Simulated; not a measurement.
## Frequency calculation, with input and output: C6H5F

- system: C6H5F, SMILES Fc1ccccc1
- method: HF/3-21G, RHF

The geometry was optimised with HF/3-21G. Figures and captions count atoms from 1; the log counts them from 0 in places.

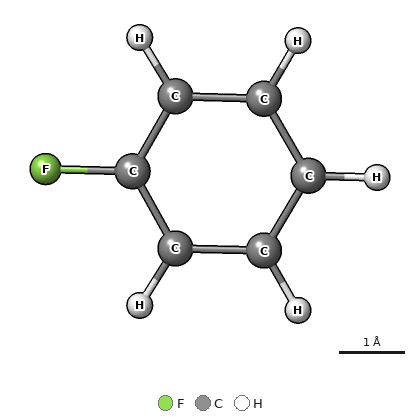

The structure as given in the input (ball-and-stick view, seen at a tilt). Bond lengths as drawn: C–C 1.37 to 1.38 Å, C–F 1.36 Å and C–H 1.07 Å.

**Key numbers**

- outcome: converged
- total energy: −327.743854 hartree
- basis functions: 73
- largest force: 0.001 eV/Å
- zero-point energy: 0.100520 hartree
- dipole moment: 2.05 D
- wavenumbers, lowest and highest: 277 and 3407 cm⁻¹
- hardware: 1 thread of Arm Neoverse V1, 24 GiB of memory available, shared host
- wall time: 89 s
- peak memory: 0.15 GiB

**Input file**
```yaml
crystal:
  periodic: [false, false, false]
  atoms:
    - {symbol: F, position_ang: [0.375834, -2.668928, -0.049285]}
    - {symbol: C, position_ang: [0.186316, -1.323479, -0.024492]}
    - {symbol: C, position_ang: [-0.739564, -0.793812, 0.841822]}
    - {symbol: C, position_ang: [-0.930464, 0.575649, 0.865236]}
    - {symbol: C, position_ang: [-0.196674, 1.396848, 0.025822]}
    - {symbol: C, position_ang: [0.730993, 0.841085, -0.839042]}
    - {symbol: C, position_ang: [0.925641, -0.527778, -0.866252]}
    - {symbol: H, position_ang: [-1.294843, -1.447273, 1.480984]}
    - {symbol: H, position_ang: [-1.649907, 0.998860, 1.536863]}
    - {symbol: H, position_ang: [-0.346010, 2.457325, 0.045405]}
    - {symbol: H, position_ang: [1.302189, 1.470487, -1.491251]}
    - {symbol: H, position_ang: [1.636479, -0.978964, -1.525809]}
basis:
  gaussian: {orbitals: 3-21G.json}
hamiltonian: {xc: hf}
phonons: {temperatures: {t_min: 298.15, t_max: 298.15, t_step: 1}}
```

Launch command:
```bash
dft run in.yaml --threads 1 --pin off --max-ram 3480MiB --events-out events.jsonl --progress --plain --runs-dir runs
```

**Log**
```
Functional definition: HF
  name "HF"
  exchange = exact_x
  correlation = 0
1045 factors; integrals over basis functions are off by at most 4.6e-4 eV
mean field evaluation 1: about -8915.4641 eV, gradient 2.9e1 eV
mean field evaluation 2: about -8915.8842 eV, gradient 3.0e1 eV
mean field evaluation 4: about -8918.3181 eV, gradient 4.0e0 eV
mean field evaluation 8: about -8918.3646 eV, gradient 2.4e-4 eV
mean field -8918.36459912 eV, -327.7438539330 hartree, gradient 3.1e-5 eV, S^2 0.000000; 0 other end points of the search recorded, 0 dependent functions left out
the calculation of the forces begins
reference -8918.36459912 eV, -327.7438539330 hartree; 25, 25 occupied and 48, 48 virtual orbitals, 1045 factors
these checks for a lower state are left out or cut short: stability, starts, cluster_reference, orbital_swaps, neighbouring_geometries, increment
1045 factors; integrals over basis functions are off by at most 4.6e-4 eV
mean field evaluation 16: about -8918.3646 eV, gradient 1.3e-2 eV
mean field -8918.36458008 eV, -327.7438532333 hartree, gradient 2.9e-6 eV, S^2 0.000000; 0 other end points of the search recorded, 0 dependent functions left out
[... from here on the field's lines of each further geometry are left out, up to the last ...]
the calculation of the forces begins
reference -8918.36454382 eV, -327.7438519007 hartree; 25, 25 occupied and 48, 48 virtual orbitals, 1045 factors
these checks for a lower state are left out or cut short: stability, starts, cluster_reference, orbital_swaps, neighbouring_geometries, increment
1045 factors; integrals over basis functions are off by at most 4.6e-4 eV
mean field -8918.36454405 eV, -327.7438519092 hartree, gradient 2.9e-6 eV, S^2 0.000000; 0 other end points of the search recorded, 0 dependent functions left out
the calculation of the forces begins
reference -8918.36454405 eV, -327.7438519092 hartree; 25, 25 occupied and 48, 48 virtual orbitals, 1045 factors
Total energy: -8918.36459912 eV, -327.7438539330 hartree
Atom 0 at     0.375834    -2.668928    -0.049285 Å, force    -0.000365     0.000482    -0.000283 eV/Å
Atom 1 at     0.186316    -1.323479    -0.024492 Å, force     0.000763     0.000643     0.000827 eV/Å
Atom 2 at    -0.739564    -0.793812     0.841822 Å, force    -0.000044    -0.000775    -0.000051 eV/Å
Atom 3 at    -0.930464     0.575649     0.865236 Å, force    -0.000188    -0.000314    -0.000425 eV/Å
Atom 4 at    -0.196674     1.396848     0.025822 Å, force    -0.000239     0.000823    -0.000045 eV/Å
Atom 5 at     0.730993     0.841085    -0.839042 Å, force     0.000021    -0.000312     0.000110 eV/Å
Atom 6 at     0.925641    -0.527778    -0.866252 Å, force    -0.000142    -0.000818    -0.000375 eV/Å
Atom 7 at    -1.294843    -1.447273     1.480984 Å, force    -0.000093     0.000250     0.000029 eV/Å
Atom 8 at    -1.649907     0.998860     1.536863 Å, force     0.000207    -0.000070     0.000101 eV/Å
Atom 9 at    -0.346010     2.457325     0.045405 Å, force     0.000072    -0.000092     0.000051 eV/Å
Atom 10 at     1.302189     1.470487    -1.491251 Å, force     0.000006    -0.000089     0.000078 eV/Å
Atom 11 at     1.636479    -0.978964    -1.525809 Å, force     0.000002     0.000273    -0.000019 eV/Å
Dipole moment:    -0.059447     0.422030     0.007776 e Å
Vibrations: 276.53 422.35 486.98 581.68 582.75 707.10 807.68 896.34 897.42 989.97 1094.51 1104.85 1136.29 1167.67 1181.85 1194.41 1251.12 1307.55 1356.92 1399.38 1484.53 1627.15 1678.45 1767.78 1788.63 3362.38 3373.42 3387.31 3403.63 3406.63 cm⁻¹, zero-point energy 2.735294 eV
```

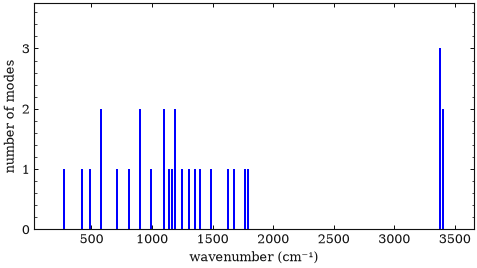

Harmonic vibrational wavenumbers from the force constants; neighbouring modes closer than 14 cm⁻¹ are counted in one stick. 30 modes from 277 to 3407 cm⁻¹, none imaginary.

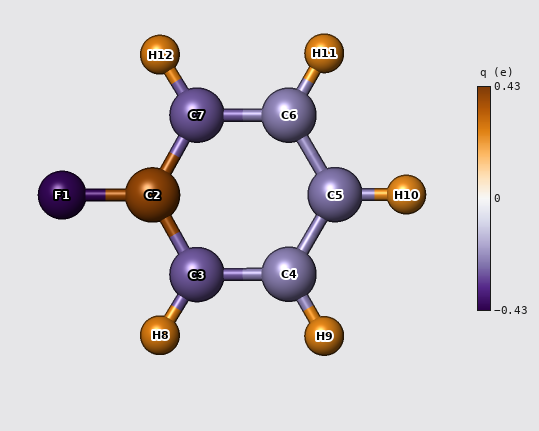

Mulliken charges, as the colour of each atom (ball-and-stick view, seen on its broad side; atoms are numbered from 1 in the order of the input). By element: F −0.41, C −0.28 to +0.40 and H +0.25 to +0.27 e.
